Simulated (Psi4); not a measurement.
**SiH: stability calculation**

- system: SiH, multiplicity 2
- method: SOGGA11/6-311++G(3df,3pd), UKS (Psi4 1.11)

The geometry comes from this level: GFN2-xTB.

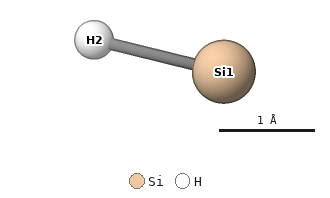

Fig. 1: The structure as given in the input (ball-and-stick view, seen at a tilt; atoms are numbered from 1 in the order of the input). Bond lengths as drawn: H–Si 1.52 Å.

Input file (job.in):
```
memory 1.6 GB

molecule {
  0 2
  Si
  H 1 1.51656
  units angstrom
  symmetry c1
}

set basis 6-311++G(3df,3pd)
set reference uks
set scf_type pk
set stability_analysis follow

result, w = energy('sogga11', return_wfn=True)
```

Run on 1 thread of Intel Xeon @ 2.50GHz (Skylake/Cascade Lake), 128 GiB of memory available, shared host.

Run as:
```bash
psi4 -n 1 job.in job.out
```

What the program printed:
```
Psi4 1.11 release

psi4.driver.p4util.exceptions.ValidationError: Stability analysis root following is only available for unrestricted Hartree--Fock, not present UKS

Printing out the relevant lines from the Psithon --> Python processed input file:
    core.IO.set_default_namespace("")
    core.set_global_option("BASIS", "6-311++G(3df,3pd)")
    core.set_global_option("REFERENCE", "uks")
    core.set_global_option("SCF_TYPE", "pk")
    core.set_global_option("STABILITY_ANALYSIS", "follow")
--> result, w = energy('sogga11', return_wfn=True)

!----------------------------------------------------------------------------------!
!                                                                                  !
!  Stability analysis root following is only available for unrestricted Hartree--  !
!     Fock, not present UKS                                                        !
!                                                                                  !
!----------------------------------------------------------------------------------!

    Psi4 run time: 0:00:00.13
```

Outcome:

- outcome: refused by the program

Diagnosis:

The program refused the input: “Stability analysis root following is only available for unrestricted Hartree-- Fock, not present UKS”

Timing: the Psi4 run behind this (2 atoms in its input) lasted 2.2 s of wall time on one thread of Intel Xeon Platinum 8259CL (Skylake/Cascade Lake). The machine was shared with other jobs.
